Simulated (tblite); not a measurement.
Frequency calculation, with input and output: C2H8OS3Si2

The run: frequency calculation of C2H8OS3Si2. Method and program: GFN2-xTB harmonic vibrations, gas phase (tblite 0.8.0).

It belongs to a series of runs on one base structure; here: O replaced by S.

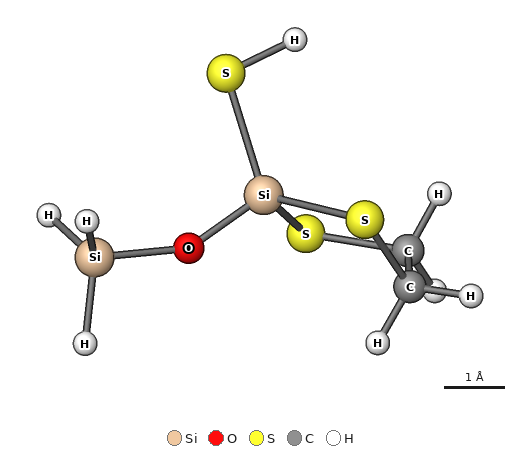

The structure as given in the input (ball-and-stick view, seen at a tilt).

The input:
```
{"job": {"kind": "ir", "xc": "GFN2-xTB", "basis": "xTB"}, "charge": 0, "multiplicity": 1}
Si     3.231109    -0.152242    -0.609774
O      1.606135    -0.109819    -0.366172
Si     0.306811     0.532274     0.305822
S      0.964624     2.259983     1.393147
S     -1.192357     0.990524    -1.156969
C     -2.130202    -0.538729    -0.836915
C     -2.296701    -0.766978     0.647546
S     -0.682583    -0.972198     1.474942
H      3.555999     1.048452    -1.370937
H      3.373867    -1.397914    -1.352028
H      3.846269    -0.160871     0.712006
H     -0.222318     2.669645     1.818593
H     -3.100668    -0.411611    -1.316167
H     -1.598916    -1.367066    -1.306410
H     -2.815285     0.070306     1.116537
H     -2.853383    -1.684813     0.835369
```

The first line tells a small driver script what to run in tblite; the rest is the geometry in Å.

Machine: 1 CPU thread, shared host.

Run as:
```bash
OMP_NUM_THREADS=1 python <driver script> task.json out
```

What the program printed:
```
mode    cm-1     km/mol
  1     -16.6      0.91
  2      37.4      3.30
  3      39.7      1.92
  4      64.0      0.03
  5      89.4      5.43
  6     144.8     33.21
  7     156.3     20.77
  8     172.1     10.31
  9     198.2     16.21
 10     232.1      1.55
 11     271.5     20.57
 12     391.6      6.46
 13     409.5      1.12
 14     541.9     85.06
 15     570.8    118.24
 16     598.3     52.14
 17     604.3      9.36
 18     632.9     80.28
 19     667.3      0.92
 20     694.4      1.30
 21     719.5     41.53
 22     741.9    181.75
 23     764.4    216.97
 24     800.9    567.90
 25     857.4      2.66
 26     937.7      0.95
 27    1036.6      1.84
 28    1086.6      6.23
 29    1089.1    631.07
 30    1140.3      0.02
 31    1235.6     10.86
 32    1259.7     13.22
 33    1437.0      6.38
 34    1446.9      0.91
 35    2295.6    283.25
 36    2306.2    217.78
 37    2311.7    133.35
 38    2459.2     75.75
 39    2973.4      1.45
 40    2985.8     17.18
 41    2997.0      3.00
 42    3000.5      6.03
```

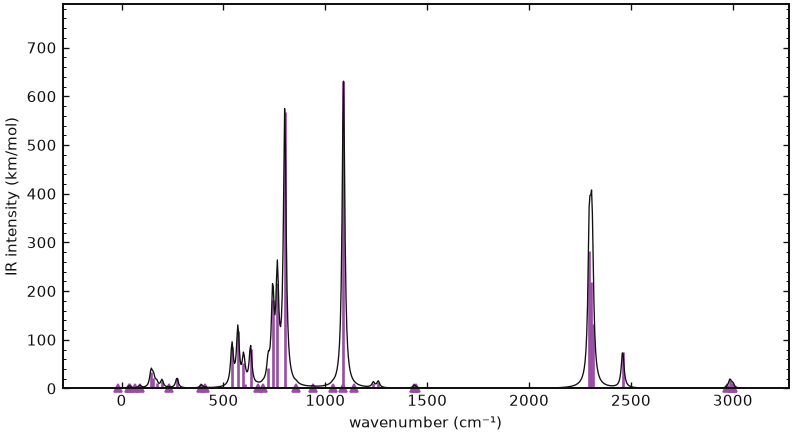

Harmonic infrared spectrum, unscaled: sticks (degenerate modes added up, dark ones marked on the axis) with a Lorentzian envelope of 16 cm⁻¹ full width, scaled to the tallest stick; imaginary modes are drawn at negative wavenumbers. 42 modes from 17i to 3000 cm⁻¹, 1 imaginary beyond 8i (17i cm⁻¹): not a clean minimum; so soft a mode can be a shallow saddle, an incomplete relaxation or noise of the force constants. The strongest line is at 1089 cm⁻¹ (631 km/mol).

Results in brief:

- outcome: converged
- total energy: −702.1585 eV
- zero-point energy: 60.6130 kcal/mol
- wall time: 1.2 s
- peak memory: 0.18 GiB

Hardware: one thread of Intel Xeon Platinum 8375C. The machine was shared with other jobs.
